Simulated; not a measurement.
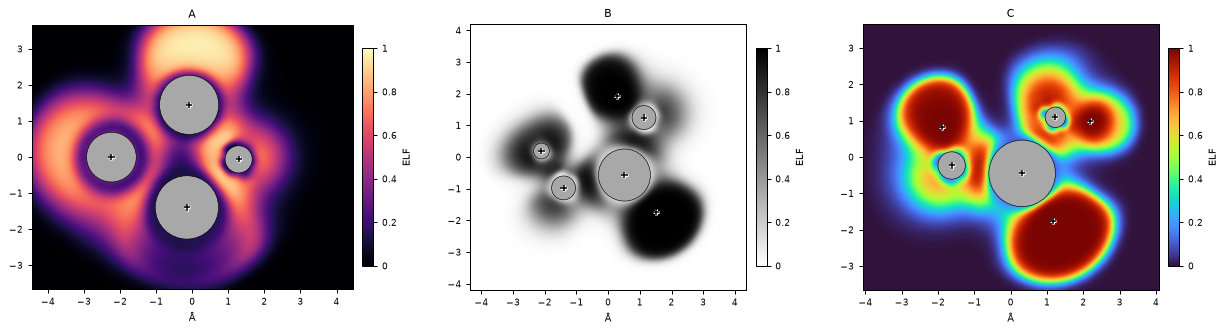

The electron localisation function of 3 systems, each on a plane through atoms (crosses mark nuclei in the plane; grey discs cover the cores).

All numbers below come from isolated molecule in a Gaussian basis; Kohn-Sham density functional theory, functional PBE0.

System 1: CH5GaO, the plane of atoms Ga2, O3 and H6. Geometry: PBE0-D4/def2-TZVP.

```xyz
8

C     0.8268    1.4332    0.6811
Ga    0.0524   -0.3291    0.3545
O    -0.8184   -0.4725   -1.2080
H     0.0855   -1.6150    1.2534
H     1.9092    1.3602    0.8101
H    -1.1981   -1.3385   -1.3668
H     0.4191    1.8698    1.5958
H     0.6144    2.1005   -0.1545
```

System 2: C2H6FGe (charge +1), the plane of atoms C2, Ge4 and H8. Geometry: B3LYP-D3(BJ)/def2-SVP.

```
atom    x (Å)    y (Å)    z (Å)
   C   2.4502   0.2857   1.3948
   C  -0.5805  -0.8555   0.4541
   F  -0.6020   0.3790  -0.1107
  Ge   1.1305  -1.1025   1.3866
   H   2.0924   1.1543   0.8256
   H   3.3850  -0.1133   0.9618
   H   2.6641   0.5617   2.4430
   H   1.3858  -2.4358   2.1101
   H  -0.6840  -1.6541  -0.3074
   H  -1.4020  -0.9829   1.1870
```

System 3: CH2GeTeZn, the plane of atoms C1, Zn4 and Te3. Geometry: PBE0-D3(BJ)/def2-SVP; core potentials replace the inner electrons of Te.

| atom | x (Å) | y (Å) | z (Å) |
| --- | --- | --- | --- |
| C | -1.1167 | -1.3422 | 2.2638 |
| Ge | -0.7878 | -1.6354 | 0.2708 |
| Te | 0.1225 | -4.0645 | 0.3912 |
| Zn | -0.4735 | -3.1501 | 2.6578 |
| H | -0.5223 | -0.4833 | 2.6221 |
| H | -2.1820 | -1.1121 | 2.4411 |

Q: Match each panel to its system.

A: Panel A is system 3, CH2GeTeZn: the plane holds C, Ge, Te and Zn. C–Zn (1.96 Å): the ELF peaks at about 0.90 in the valence shell of C, 0.7 Å from its nucleus, and is about 0.35 at the midpoint. Panel B is system 2, C2H6FGe: the plane holds C, F, Ge and H. C–F (1.36 Å): the ELF peaks at about 0.80 between the atoms; a polar covalent bond. Panel C is system 1, CH5GaO: the plane holds C, Ga, O and H. Ga–O (1.79 Å): the ELF peaks at about 0.85 in the valence shell of O, 0.6 Å from its nucleus, and is about 0.25 at the midpoint.

Run times: 3 timed runs behind this (inputs of 6 to 10 atoms) took 7.2 to 23 s of wall time each, on 2 threads of Intel Xeon at 2.5 GHz (Skylake/Cascade Lake). Launch command: `dft run input.yaml --threads 2 --pin off --max-ram 4350MiB --events-out events.jsonl --progress --plain --runs-dir runs`. The hosts were shared, so the times are rough. The program was a development build.
